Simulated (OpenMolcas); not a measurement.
Excited-state calculation, with input and output: CH2FNSi (part 1 of 3)

System: CH2FNSi, SMILES FC1=N[SiH2]1.
Method: MC-PDFT (trevPBE)/ANO-L-VTZP (OpenMolcas 26.06).

The geometry comes from this level: PBE0-D4/def2-TZVP.

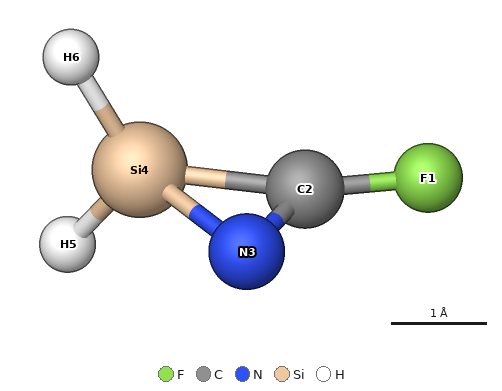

**Figure 1.** The input geometry (ball-and-stick view, seen at a tilt; atoms are numbered from 1 in the order of the input). Bond lengths as drawn: C–F 1.31 Å, C–N 1.26 Å, C–Si 1.77 Å, H–Si 1.48 Å and N–Si 1.80 Å.

The input:
```
* CH2FNSi MC-PDFT

&GATEWAY
  XBAS
  F.ANO-L-VTZP
  C.ANO-L-VTZP
  N.ANO-L-VTZP
  Si.ANO-L-VTZP
  H.ANO-L-VTZP
  End of Basis
  ZMAT
  F1
  C2 1 1.313466
  N3 2 1.26102 1 128.79886
  Si4 2 1.766013 3 70.80187 1 -179.9944
  H5 4 1.476637 2 122.17221 3 -98.46094
  H6 4 1.476692 5 113.69389 3 -147.33183
  End of ZMAT
  RICD

&SEWARD

&RASSCF
  FileOrb=$CurrDir/step2.RasOrb
  Spin=1
  Nactel=4 0 0
  Inactive=17
  Ras2=4
  CIRoot=5 5 1
  OrbListing=Nothing

&MCPDFT
  KSDFT=T:revPBE
```

Run on 1 thread of Intel Xeon @ 2.50GHz (Skylake/Cascade Lake), 160 GiB of memory available, shared host.

Command:
```bash
export MOLCAS_MEM=1860
pymolcas step3.input > step3.log
```

Log:
```
--- Start Module: gateway ---

                                              &GATEWAY

                       available to each process: 1.9 GB of memory, 1 thread

++    Symmetry information:
      ---------------------

                    Character Table for C1

                             E
                    a        1  x, y, xy, Rz, z, xz, Ry, yz, Rx, I
--

++    Basis set information:
      ----------------------

      Basis set label: F.ANO-L...4S3P2D1F.

      Electronic valence basis set:
      ------------------
      Associated Effective Charge   9.000000 au
      Associated Actual Charge      9.000000 au
      Nuclear Model: Point charge

      Shell  nPrim  nBasis  Cartesian Spherical Contaminant
         s      14       4        X
         p       9       3        X
         d       4       2                 X
         f       3       1                 X

      Basis set label: C.ANO-L...4S3P2D1F.

      Electronic valence basis set:
      ------------------
      Associated Effective Charge   6.000000 au
      Associated Actual Charge      6.000000 au
      Nuclear Model: Point charge

      Shell  nPrim  nBasis  Cartesian Spherical Contaminant
         s      14       4        X
         p       9       3        X
         d       4       2                 X
         f       3       1                 X

      Basis set label: N.ANO-L...4S3P2D1F.

      Electronic valence basis set:
      ------------------
      Associated Effective Charge   7.000000 au
      Associated Actual Charge      7.000000 au
      Nuclear Model: Point charge

      Shell  nPrim  nBasis  Cartesian Spherical Contaminant
         s      14       4        X
         p       9       3        X
         d       4       2                 X
         f       3       1                 X

      Basis set label: SI.ANO-L...5S4P2D1F.

      Electronic valence basis set:
      ------------------
      Associated Effective Charge  14.000000 au
      Associated Actual Charge     14.000000 au
      Nuclear Model: Point charge

      Shell  nPrim  nBasis  Cartesian Spherical Contaminant
         s      17       5        X
         p      12       4        X
         d       5       2                 X
         f       4       1                 X

      Basis set label: H.ANO-L...3S2P1D.

      Electronic valence basis set:
      ------------------
      Associated Effective Charge   1.000000 au
      Associated Actual Charge      1.000000 au
      Nuclear Model: Point charge

      Shell  nPrim  nBasis  Cartesian Spherical Contaminant
         s       8       3        X
         p       4       2        X
         d       3       1                 X
--

++    Molecular structure info:
      -------------------------

                    ************************************************
                    **** Cartesian Coordinates / bohr, angstrom ****
                    ************************************************

     Center  Label                x              y              z                     x              y              z
        1      F1               0.000000       0.000000       0.000000              0.000000       0.000000       0.000000
        2      C2               0.000000       0.000000       2.482091              0.000000       0.000000       1.313466
        3      N3               1.857178       0.000000       3.975240              0.982776       0.000000       2.103606
        4      SI4             -1.119536       0.000308       5.625987             -0.592433       0.000163       2.977144
        5      H5              -1.945506      -2.335809       6.909297             -1.029518      -1.236057       3.656243
        6      H6              -1.945173       2.336661       6.909307             -1.029341       1.236508       3.656248

                    ***************************************
                    *    InterNuclear Distances / bohr    *
                    ***************************************

               1 F1            2 C2            3 N3            4 SI4           5 H5            6 H6
    1 F1       0.000000
    2 C2       2.482091        0.000000
    3 N3       4.387670        2.382982        0.000000
    4 SI4      5.736296        3.337281        3.403791        0.000000
    5 H5       7.548469        5.370396        5.340890        2.790440        0.000000
    6 H6       7.548656        5.370654        5.341031        2.790543        4.672470        0.000000

                    *******************************************
                    *    InterNuclear Distances / angstrom    *
                    *******************************************

               1 F1            2 C2            3 N3            4 SI4           5 H5            6 H6
    1 F1       0.000000
    2 C2       1.313466        0.000000
    3 N3       2.321855        1.261020        0.000000
    4 SI4      3.035517        1.766013        1.801209        0.000000
    5 H5       3.994478        2.841891        2.826277        1.476637        0.000000
    6 H6       3.994577        2.842028        2.826352        1.476692        2.472564        0.000000

                    **************************************
                    *    Valence Bond Angles / degree    *
                    **************************************
                          Atom centers                 Phi
                      1 F1       2 C2       3 N3       128.80
                      5 H5       4 SI4      6 H6       113.69
--

            Nuclear Potential Energy            147.15457495 au

--- Stop Module: gateway /rc=_RC_ALL_IS_WELL_ ---
--- Module gateway spent 2 seconds ---

--- Start Module: seward ---

                                              &SEWARD

                       available to each process: 1.9 GB of memory, 1 thread

               SEWARD will generate:
                  Multipole Moment integrals up to order  2
                  Kinetic Energy integrals
                  Nuclear Attraction integrals (point charge)
                  One-Electron Hamiltonian integrals
                  Velocity integrals
                  Orbital angular momentum around ( -0.1232   0.0001   3.4239 )
                  Velocity quadrupole around ( -0.1232   0.0001   3.4239 )
                  RI decomposed two-electron repulsion integrals stored Cholesky style
                   - acCD auxiliary basis
                   - CD Threshold:   1.00E-04

                   Integrals are discarded if absolute value <: 1.00E-14
                   Integral cutoff threshold is set to       <: 1.00E-16

            Nuclear Potential Energy            147.15457495 au

      Basis set specifications :
      Symmetry species         a
      Basis functions          152

--- Stop Module: seward /rc=_RC_ALL_IS_WELL_ ---
--- Module seward spent 9 seconds ---

--- Start Module: rasscf ---

                                              &RASSCF

                       available to each process: 1.9 GB of memory, 1 thread

      Header of the ONEINT file:
      --------------------------

      OrdInt status: non-squared

      Cartesian coordinates in angstrom:
      -----------------------------------------------------
      No.  Label        X            Y            Z
      -----------------------------------------------------
       1   F1         0.00000000   0.00000000   0.00000000
       2   C2         0.00000000   0.00000000   1.31346600
       3   N3         0.98277648   0.00000000   2.10360638
       4   SI4       -0.59243302   0.00016301   2.97714415
       5   H5        -1.02951766  -1.23605671   3.65624257
       6   H6        -1.02934131   1.23650776   3.65624803
      -----------------------------------------------------
      Nuclear repulsion energy =  147.15457495

++    Wave function specifications:
      -----------------------------

      Number of closed shell electrons          34
      Number of electrons in active shells       4
      Max number of holes in RAS1 space          0
      Max nr of electrons in RAS3 space          0
      Number of inactive orbitals               17
      Number of active orbitals                  4
      Number of secondary orbitals             131
      Spin quantum number                      0.0
      State symmetry                             1
--

++    Orbital specifications:
      -----------------------

      Symmetry species                           1
                                                 a
      Frozen orbitals                            0
      Inactive orbitals                         17
      Active orbitals                            4
      RAS1 orbitals                              0
      RAS2 orbitals                              4
      RAS3 orbitals                              0
      Secondary orbitals                       131
      Deleted orbitals                           0
      Number of basis functions                152
--

++    CI expansion specifications:
      ----------------------------

      Number of CSFs                            20
      Number of spin combinations               21
      Number of determinants                    36
      Number of root(s) required                 5
      Root chosen for geometry opt.              5
      CI roots used                              1     2     3     4     5
      weights                                0.200 0.200 0.200 0.200 0.200
      highest root included in the CI            5
      max. size of the explicit Hamiltonian     20
--

++    Optimization specifications:
      ----------------------------

      RASSCF algorithm: LK RI/DF
      Maximum number of macro iterations       200
      Maximum number of SX iterations          100
      Threshold for RASSCF energy            1.000E-08
      Threshold for max MO rotation          1.000E-01
      Threshold for max BLB element          1.000E-04
      Level shift parameter                  5.000E-01
      Make Quasi-Newton update
--

      The MO-coefficients are taken from the file:
      step2.RasOrb
      Title: RASSCF average (pseudo-natural) orbitals

      Total molecular charge    0.00

      ************************************************************************************************************************
      *                                            Wave function control section                                             *
      ************************************************************************************************************************

                                         RASSCF iterations: Energy and convergence statistics
                                         ----------------------------------------------------

          iter iter root      energy       change     param      element    value   shift minimum  type update hh:mm:ss
 Nr of preliminary CI iterations:   1
        1   1    3    0  -481.67744749    0.00E+00  -1.36E-05   13  24 1 -3.64E-06   0.36   0.00    SX    NO    0:00:02
        2   1    3    0  -481.67744749   -4.89E-10  -1.11E-05   20  28 1  2.53E-06   0.36   0.00    SX    NO    0:00:01
        3   1    2    0  -481.67744749   -2.65E-10   9.24E-06   20  28 1  2.11E-06   0.36   0.00    SX    NO    0:00:01
        4   1    2    0  -481.67744749   -1.65E-10   7.71E-06   20  28 1  1.76E-06   0.36   0.00    SX    NO    0:00:01
      Convergence after  4 iterations
        5   1    2    0  -481.67744749   -1.10E-10   7.71E-06   20  28 1  1.48E-06   0.36   0.00    SX    NO    0:00:01

      ************************************************************************************************************************
                                                      Wave function printout:
                       occupation of active orbitals, and spin coupling of open shells (u,d: Spin up or down)
      ************************************************************************************************************************

      Note: transformation to natural orbitals
      has been made, which may change the order of the CSFs.

      printout of CI-coefficients larger than  0.05 for root  1
      energy=    -481.864014
      conf/sym  1111     Coeff  Weight
             1  2200  -0.95056 0.90356
             2  2ud0   0.30299 0.09180
             3  2u0d   0.06231 0.00388

      printout of CI-coefficients larger than  0.05 for root  2
      energy=    -481.670679
      conf/sym  1111     Coeff  Weight
             1  2200   0.26196 0.06862
             2  2ud0   0.89478 0.80064
             3  2u0d  -0.36120 0.13046

      printout of CI-coefficients larger than  0.05 for root  3
      energy=    -481.638540
      conf/sym  1111     Coeff  Weight
             4  u2d0  -0.99333 0.98670
             5  u20d   0.11165 0.01247

      printout of CI-coefficients larger than  0.05 for root  4
      energy=    -481.633043
      conf/sym  1111     Coeff  Weight
             1  2200   0.16539 0.02735
             2  2ud0   0.32713 0.10702
             3  2u0d   0.93022 0.86530

      printout of CI-coefficients larger than  0.05 for root  5
      energy=    -481.580961
      conf/sym  1111     Coeff  Weight
             4  u2d0  -0.11213 0.01257
             5  u20d  -0.99297 0.98600

      Natural orbitals and occupation numbers for root  1
      sym 1:   1.999931   1.989358   0.010644   0.000066

      Natural orbitals and occupation numbers for root  2
      sym 1:   1.999964   1.377749   0.622279   0.000008

      Natural orbitals and occupation numbers for root  3
      sym 1:   0.999939   1.999961   1.000060   0.000040

      Natural orbitals and occupation numbers for root  4
      sym 1:   1.999917   1.247294   0.000162   0.752628

      Natural orbitals and occupation numbers for root  5
      sym 1:   1.000076   1.999305   0.000703   0.999916
```

Run time: the OpenMolcas run behind this (6 atoms in its input) took 42 s (wall time) on one thread of Intel Xeon Platinum 8259CL (Skylake/Cascade Lake). The machine was shared with other jobs.
